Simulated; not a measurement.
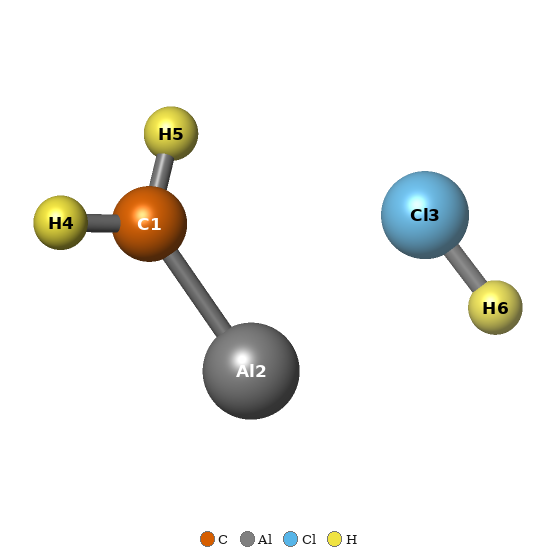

Atoms carry their numbers in the input. Charge 0, doublet. The geometry was computed by an optimisation with PBE0-D4/def2-TZVP. No frequency run is at hand to confirm it as a minimum.

What is the geometry at C1?

C1 has 3 neighbours (Al2 at 1.97, H4 at 1.09, H5 at 1.09 Å); the arrangement is trigonal planar.

Cost: the PBE0-D4/def2-TZVP run behind this (6 atoms in its input) took 59 s (wall time) on 2 threads of Intel Xeon Platinum 8488C. The host was shared, and the program was a development build.
